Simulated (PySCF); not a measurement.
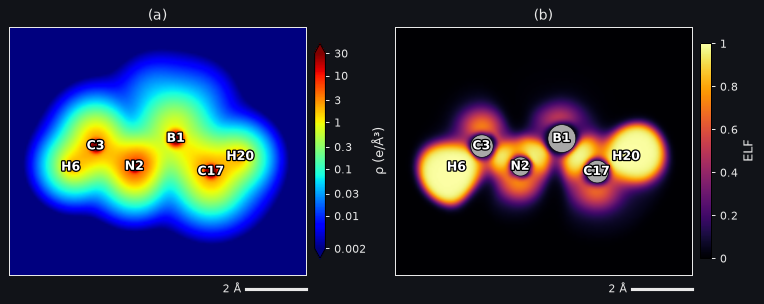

The picture shows: C4H14BN (B(NH2Me)Me3). (a) electron density; (b) electron localisation function on the plane of atoms N2, B1 and C17. Grey discs cover the atomic cores in the ELF map.

Geometry: PBE0-D3(BJ)/def2-SVP.

Theory: PBE0/pcSseg-1, SCF density, gas phase, non-relativistic in PySCF 2.14.0.

```xyz
20

B    -0.1292   -0.1928   -0.4535
N    -0.1170   -0.2173    1.2195
C     0.5424    0.8866    1.9190
H     0.3088   -1.1083    1.4819
H    -1.0966   -0.2827    1.5030
H     0.4842    0.7733    3.0118
H     1.5946    0.9246    1.6128
H     0.0669    1.8297    1.6239
C     1.4220   -0.2236   -0.9267
H     1.4626   -0.3306   -2.0237
H     1.9915   -1.0804   -0.5178
H     1.9909    0.6940   -0.6912
C    -0.9273    1.1507   -0.8891
H    -1.0642    1.1476   -1.9837
H    -0.3983    2.0918   -0.6535
H    -1.9432    1.2231   -0.4556
C    -0.9288   -1.5563   -0.8294
H    -1.9688   -1.5826   -0.4512
H    -0.4271   -2.4761   -0.4719
H    -1.0009   -1.6567   -1.9252
```

What do the fields say about this system?

Answer. Atoms in the plane: B, N, C and H.
C–N (1.46 Å): ρ at the midpoint is about 1.9 e/Å³; the ELF peaks at about 0.95 between the atoms (a covalent bond).
C–B (1.62 Å): ρ at the midpoint is about 1.3 e/Å³; the ELF peaks at about 1 between the atoms: a covalent bond.
B–N (1.67 Å): ρ at the midpoint is about 1.1 e/Å³; the ELF peaks at about 0.95 between the atoms: a shared but strongly polarised pair.
C–H (1.10 Å): ρ at the midpoint is about 2 e/Å³; the ELF climbs to about 1 towards the hydrogen, as it does in any bond to H: a covalent bond by its length.

The PBE0/pcSseg-1 NMR shielding run behind this (20 atoms in its input) needed 38 s of wall time on one thread of Intel Xeon Platinum 8259CL, with a peak memory of 1 GiB. The host was shared with other jobs.
